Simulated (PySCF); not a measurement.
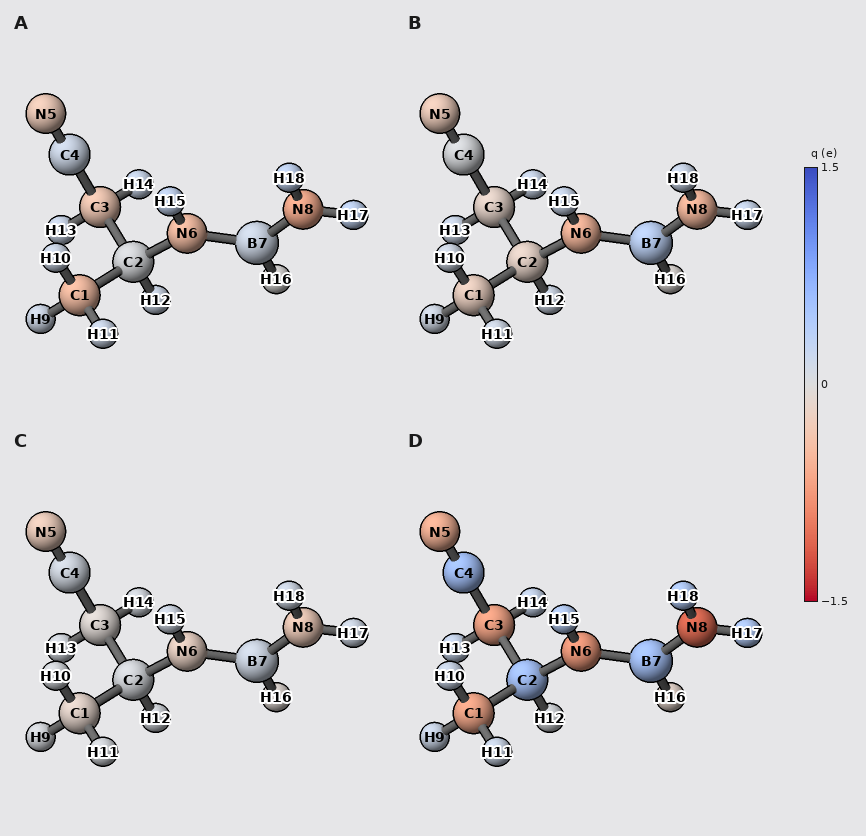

Atomic charges of one calculation by 4 schemes, on one colour scale. The computed structure is the end point of a GFN2-xTB optimisation. No frequency run is at hand to confirm it as a minimum. Level of theory: PBE0/pcSseg-1 (PySCF 2.14.0).

### The schemes are ESP-fitted, Hirshfeld, IAO, Mulliken. Which panel shows which?

A IAO, B Mulliken, C Hirshfeld, D ESP-fitted.

List the charges (e), one line for each set of equivalent atoms.

```json
{"atom": "C1", "IAO": "−0.43", "Mulliken": "−0.20", "Hirshfeld": "−0.12", "ESP-fitted": "−0.62"}
{"atom": "C2", "IAO": "0.03", "Mulliken": "−0.14", "Hirshfeld": "0.04", "ESP-fitted": "0.51"}
{"atom": "C3", "IAO": "−0.31", "Mulliken": "−0.13", "Hirshfeld": "−0.05", "ESP-fitted": "−0.64"}
{"atom": "C4", "IAO": "0.14", "Mulliken": "0.03", "Hirshfeld": "0.09", "ESP-fitted": "0.52"}
{"atom": "N5", "IAO": "−0.26", "Mulliken": "−0.26", "Hirshfeld": "−0.23", "ESP-fitted": "−0.52"}
{"atom": "N6", "IAO": "−0.42", "Mulliken": "−0.49", "Hirshfeld": "−0.18", "ESP-fitted": "−0.71"}
{"atom": "B7", "IAO": "0.13", "Mulliken": "0.33", "Hirshfeld": "0.12", "ESP-fitted": "0.51"}
{"atom": "N8", "IAO": "−0.58", "Mulliken": "−0.48", "Hirshfeld": "−0.26", "ESP-fitted": "−1.04"}
{"atom": "H9", "IAO": "0.14", "Mulliken": "0.11", "Hirshfeld": "0.04", "ESP-fitted": "0.16"}
{"atom": "H10", "IAO": "0.15", "Mulliken": "0.12", "Hirshfeld": "0.04", "ESP-fitted": "0.17"}
{"atom": "H11", "IAO": "0.15", "Mulliken": "0.13", "Hirshfeld": "0.04", "ESP-fitted": "0.16"}
{"atom": "H12", "IAO": "0.15", "Mulliken": "0.13", "Hirshfeld": "0.05", "ESP-fitted": "0.04"}
{"atom": "H13", "IAO": "0.17", "Mulliken": "0.16", "Hirshfeld": "0.07", "ESP-fitted": "0.21"}
{"atom": "H14", "IAO": "0.18", "Mulliken": "0.17", "Hirshfeld": "0.07", "ESP-fitted": "0.21"}
{"atom": "H15", "IAO": "0.25", "Mulliken": "0.19", "Hirshfeld": "0.11", "ESP-fitted": "0.36"}
{"atom": "H16", "IAO": "−0.01", "Mulliken": "−0.04", "Hirshfeld": "−0.07", "ESP-fitted": "−0.12"}
{"atom": "H17", "IAO": "0.27", "Mulliken": "0.19", "Hirshfeld": "0.13", "ESP-fitted": "0.41"}
{"atom": "H18", "IAO": "0.26", "Mulliken": "0.17", "Hirshfeld": "0.12", "ESP-fitted": "0.40"}
```

The geometry is semi-empirical. Around B such bond lengths and angles can be off by a tenth of an ångström or more and by several degrees, and values that hang on the shape move with them.

The PBE0/pcSseg-1 NMR shielding run behind this (18 atoms in its input) took 48 s on one thread of Arm Neoverse N1, with a peak memory of 0.83 GiB. The host was shared with other jobs, which can slow a run.
